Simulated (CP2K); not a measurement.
Thioacetone has these distinct C atoms: C1 (bonded to C and 3 H) and C2 (bonded to 2 C and S).

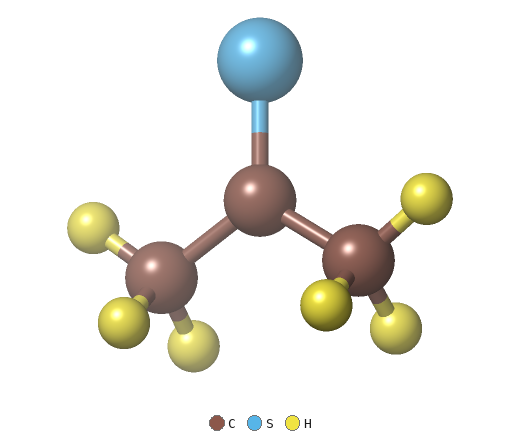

The molecule (carbon brown, sulfur blue, hydrogen yellow).

```xyz
10

C    -1.2512   -0.1617    0.2515
C    -0.0536    0.3611   -0.4917
C     1.2838   -0.0613    0.0511
S    -0.1952    1.3258   -1.8041
H    -1.2146    0.1577    1.3064
H    -1.2416   -1.2641    0.2661
H    -2.1848    0.1871   -0.1998
H     2.1047    0.3560   -0.5397
H     1.3895    0.2606    1.1004
H     1.3630   -1.1611    0.0598
```

Their partial C K spectra (CP2K XAS_TDP, all-electron GAPW, PBEh(45%), aug-cc-pVDZ, TDA, GW2X-corrected core level, no relativity) are given in random order, each times the number of alike atoms.

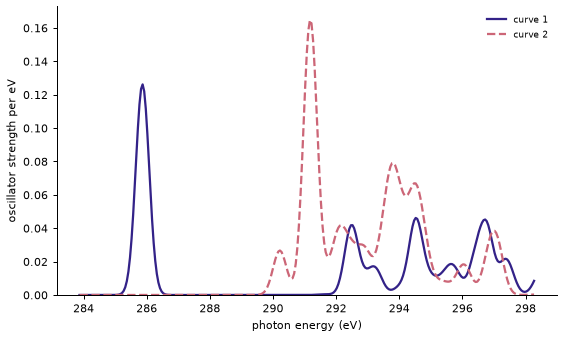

Gaussian full width 0.5 eV, oscillator strength per eV, alike atoms added, rows of zeros left out.

Q: Which curve belongs to which atom?

Curve 1: C2 (bonded to 2 C and S), leading line at 285.87 eV (f = 0.067 an atom), ionisation energy 293.46 eV, term value 7.59 eV. Curve 2: C1 (bonded to C and 3 H), leading line at 291.14 eV (f = 0.024 an atom), ionisation energy 292.51 eV, term value 1.37 eV. The leading line of an atom is its first one with 35 % of the strongest within 2.5 eV of its lowest line over the strength cut. A line lies at the core ionisation energy, which rises as an atom loses charge to its neighbours or to a π system, less the term value, which is large for a low π* or σ* orbital with weight on that atom.

The run (CP2K, core-level spectrum, PBEh(45%), all-electron, C3H6S, 10 atoms, basis aug-cc-pVDZ) took 24 s on 2 threads of Intel Xeon Platinum 8559C (Emerald Rapids), shared host.

[Banner, clock and machine lines of the logs are left out without a mark of their own.]

[Logs are printed without paths, hosts, clocks, repeated set-up lines and the standing remarks that a program may print on its own settings, such as how far it seeks lower states.]

[Hosts, paths, dates, database ids (printed as entryN), source tags and the programs' standing remarks are cut or masked in the printed files.]
